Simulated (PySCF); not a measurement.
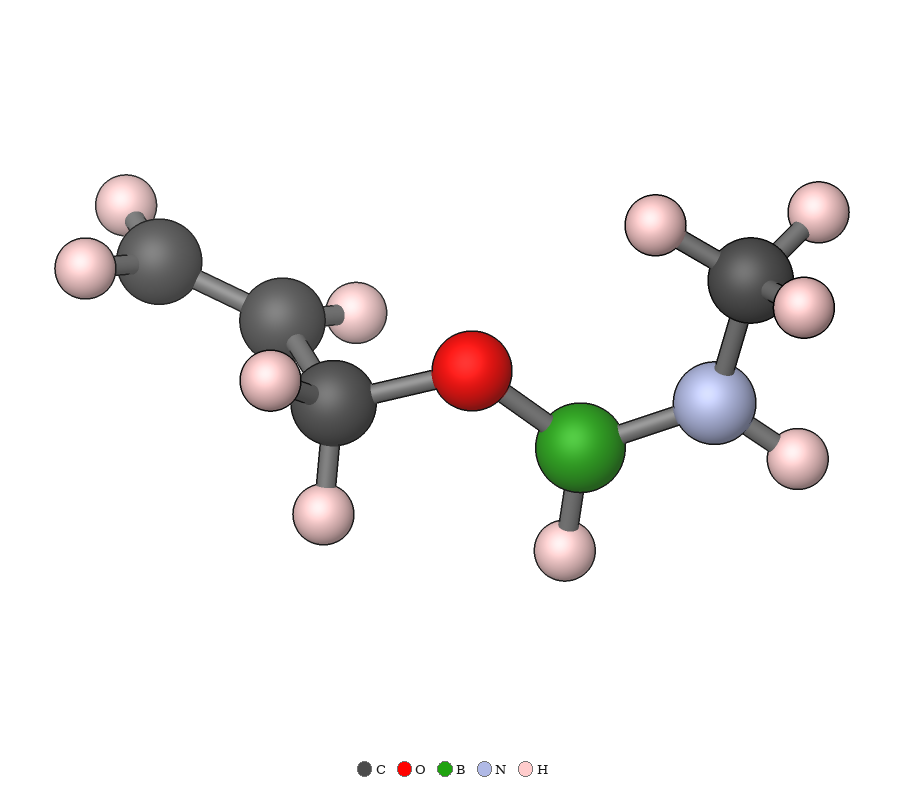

The geometry was computed by an optimisation with GFN2-xTB. No frequency run is at hand to confirm it as a minimum. Method: PBE0/def2-SVPD, gas phase (PySCF 2.14.0). Excitations: vertical, linear response.

What does the calculation give?

The species is C4H10BNO (`C=CCOBNC`).
- dipole moment: 0.53 D
- HOMO energy (Kohn–Sham orbital): −7.03 eV
- LUMO energy (Kohn–Sham orbital): 0.11 eV
- HOMO–LUMO gap: 7.14 eV
- mean static polarisability: 77.7 bohr³
- lowest vertical singlet excitation: 6.20 eV
- its oscillator strength: 0.035
- brightest of the 6 lowest singlets: 7.16 eV
- its oscillator strength: 0.35

The geometry is semi-empirical. Around B such bond lengths and angles can be off by a tenth of an ångström or more and by several degrees, and values that hang on the shape move with them.

Timing: the TDDFT PBE0/def2-SVPD run behind this (17 atoms in its input) needed 57 s of wall time on one thread of Intel Xeon Platinum 8259CL, with a peak memory of 0.84 GiB. The host was shared with other jobs.
